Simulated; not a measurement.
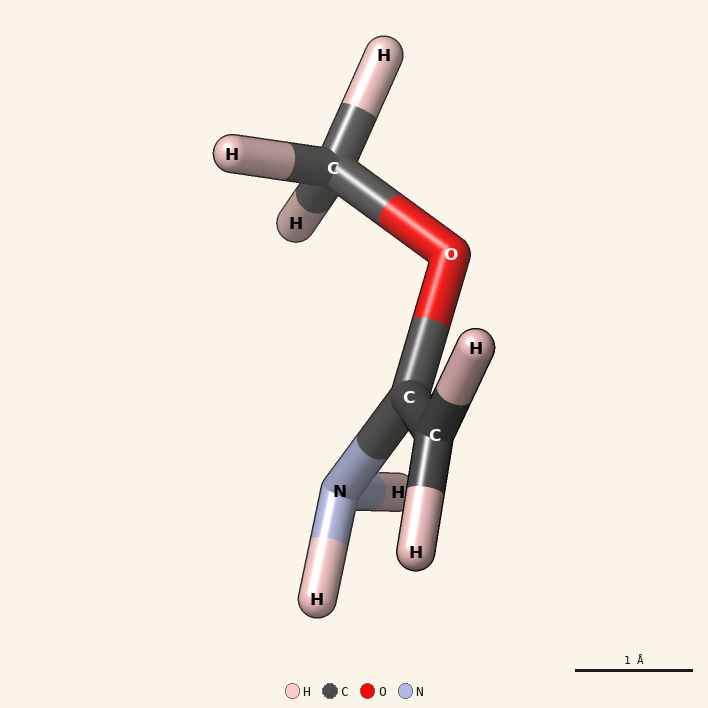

Rendered structure (stick style). Every bond is drawn as one stick, whatever its order.

The geometry was computed by an optimisation with PBE0-D4/def2-TZVP.

**Which formula does it have?**

C₃H₇NO, 12 atoms: 3 carbon, 7 hydrogen, 1 nitrogen and 1 oxygen.

**Which point group does it belong to?**

C1.

The parts below concern this one geometry. Atoms keep their numbers from picture to picture.

Electronic properties

Level of theory: RKS PBE0-D4/def2-TZVP.

Computed properties:

- dipole moment: 1.90 D
- dispersion correction: −16.6 kJ/mol

Charges

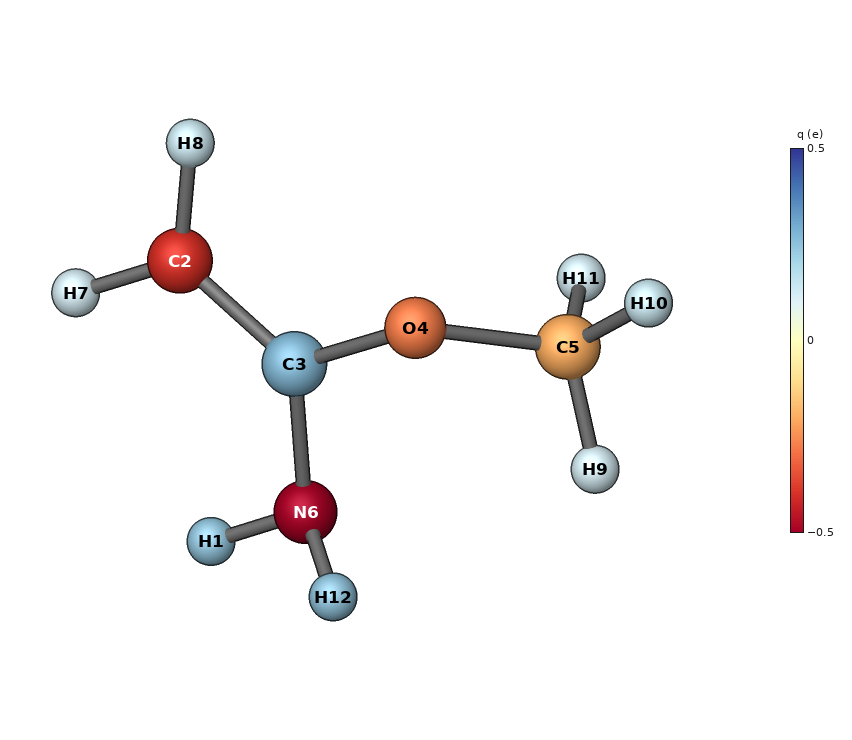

Atoms are coloured by their Mulliken charges. Properties computed with RKS PBE0-D4/def2-TZVP.

Give the Mulliken charges atom by atom.

```tsv
atom	value (e)
H1	0.24
C2	−0.40
C3	0.26
O4	−0.27
C5	−0.20
N6	−0.49
H7	0.11
H8	0.13
H9	0.11
H10	0.14
H11	0.12
H12	0.24
```

Vibrations

Harmonic vibrations computed with RKS PBE0-D4/def2-TZVP at a stationary point of the same level.

**List the wavenumbers.**

30 modes: 59, 152, 303, 344, 447, 523, 602, 727, 765, 795, 877, 967, 1110, 1143, 1175, 1213, 1360, 1420, 1478, 1485, 1498, 1630, 1743, 3035, 3106, 3153, 3191, 3289, 3556, 3670 cm⁻¹.

Mulliken values depend strongly on the basis set and can even reverse the polarity of a bond.

Wall time of the runs with 12 atoms in the input: PBE0-D4/def2-TZVP, 61 s; PBE0-D4/def2-TZVP vibrational analysis, 1.8 min. They ran on 4 threads (processor not recorded). Each time covers all that its run computed. The program was a development build.
